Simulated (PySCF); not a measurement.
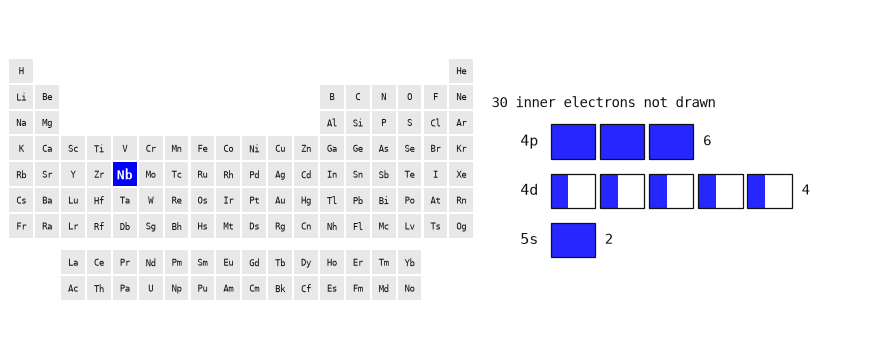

Fig. 1: Left, the place of niobium in the periodic table; right, the outer shells of the nominal configuration: a box for each of the 2l + 1 orbitals, shaded by the share of the shell that is filled, with the electron count at the right.

## Atomic calculation, with input and output: Nb⁻

- system: Nb⁻, configuration 1s2 2s2 2p6 3s2 3p6 3d10 4s2 4p6 4d4 5s2, multiplicity 5.
- method: unrestricted PBE, aug-cc-pwCVTZ-PP with ECP28, scalar-relativistic core potential (PySCF)

Input:
```python
from pyscf import gto, scf, dft, mp, cc
mol = gto.M(atom="Nb 0 0 0", charge=-1, spin=4, symmetry="D2h",
            basis="aug-cc-pwCVTZ-PP",
            ecp="aug-cc-pwCVTZ-PP")
mf = dft.UKS(mol, xc="PBE")
mf.irrep_nelec = {'Ag': (3, 2), 'B1g': (1, 0), 'B2g': (1, 0), 'B3g': (1, 0), 'B1u': (1, 1), 'B2u': (1, 1), 'B3u': (1, 1)}
mf.kernel()
```

The script is an equivalent of what the driver set up; the driver started from orbitals of its own, so the log can be shorter than this script's would be, and it computed the properties (radii, ⟨L²⟩, response) afterwards. It held the occupations shell by shell, which the script's counts by irreducible representation don't always enforce.

Hardware: 1 CPU thread, shared host.

Log (extracts):
```
damping factor = 0
level_shift factor = 0
DIIS = <class 'pyscf.scf.diis.CDIIS'>
diis_start_cycle = 1
diis_space = 10
diis_damp = 0
SCF conv_tol = 1e-09
SCF conv_tol_grad = None
number electrons alpha = 9  beta = 5
XC functionals = PBE
    J. P. Perdew, K. Burke, and M. Ernzerhof.,  Phys. Rev. Lett. 77, 3865 (1996)
    J. P. Perdew, K. Burke, and M. Ernzerhof.,  Phys. Rev. Lett. 78, 1396 (1997)
    J. P. Perdew, K. Burke, and M. Ernzerhof.,  Phys. Rev. Lett. 77, 3865 (1996)
    J. P. Perdew, K. Burke, and M. Ernzerhof.,  Phys. Rev. Lett. 78, 1396 (1997)
cycle= 1 E= -56.6765271702832  delta_E= -0.0216  |g|= 0.0373  |ddm|=  3.3
cycle= 2 E= -56.6735331452529  delta_E= 0.00299  |g|= 0.0635  |ddm|= 0.616
cycle= 3 E= -56.6784201970306  delta_E= -0.00489  |g|= 0.0184  |ddm|= 0.422
cycle= 4 E= -56.6785481147161  delta_E= -0.000128  |g|= 0.00396  |ddm|= 0.0745
cycle= 5 E= -56.6785738976224  delta_E= -2.58e-05  |g|= 0.000747  |ddm|= 0.0239
cycle= 6 E= -56.6785746636687  delta_E= -7.66e-07  |g|= 0.000119  |ddm|= 0.00593
cycle= 7 E= -56.6785746999348  delta_E= -3.63e-08  |g|= 1.83e-05  |ddm|= 0.000933
cycle= 8 E= -56.6785747015564  delta_E= -1.62e-09  |g|= 1.23e-06  |ddm|= 0.000246
cycle= 9 E= -56.6785747015636  delta_E= -7.16e-12  |g|= 1.49e-07  |ddm|= 1.33e-05
converged SCF energy = -56.6785747015636  <S^2> = 6.061391  2S+1 = 5.0244964
```

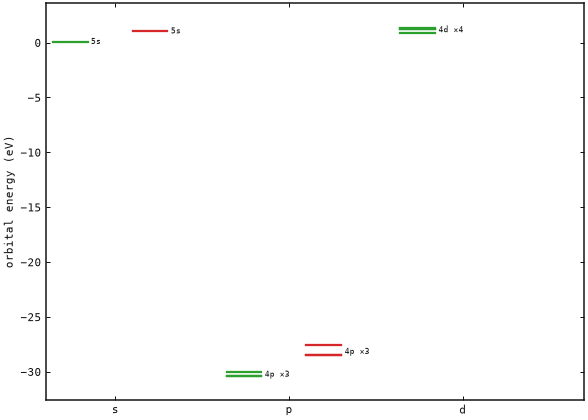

Fig. 2: Orbital energies of the mean field, from the top down to −30.4 eV, by angular momentum, α spin at the left of each column and β at the right; ×n counts the orbitals under one label. The highest filled orbital is 4d α at 1.37 eV, the lowest empty one d α at 1.43 eV. A filled level above zero isn't a property of the atom (see the remarks).

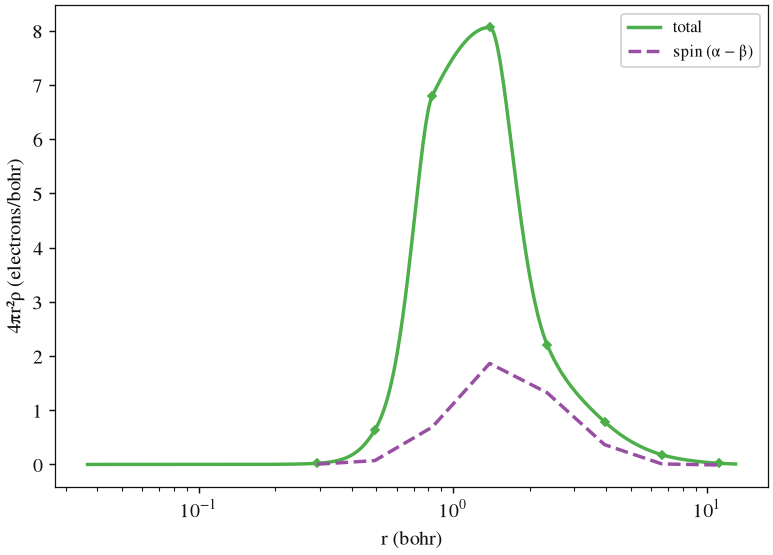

Fig. 3: Spherically averaged radial density 4πr²ρ of the mean field (valence electrons alone, under a core potential) and its spin part; markers are the stored points, which are sparse, and the line is a monotone interpolation between them. The largest stored value is 8.07 electrons/bohr at r = 1.4 bohr. Root-mean-square radii of the shells: 4s 1.24, 4p 1.41, 4d 2.73, 5s 5.10 bohr. That of 4d and 5s is set by the basis, since the level lies above zero.

Results in brief:

- outcome: converged; a filled orbital lies above zero
- total energy (valence electrons, under a core potential): −56.678575 hartree
- ⟨S²⟩: 6.061
- ⟨L²⟩: 6.08
- SCF iterations: 9
- CPU time: 3.2 s (integrals apart)

Remarks:

The highest filled orbital (4d, 1.37 eV) lies above zero. That is common for anions, where the functional's self-interaction leaves the outer electrons unbound; only the finite basis holds them, so such levels depend on it.
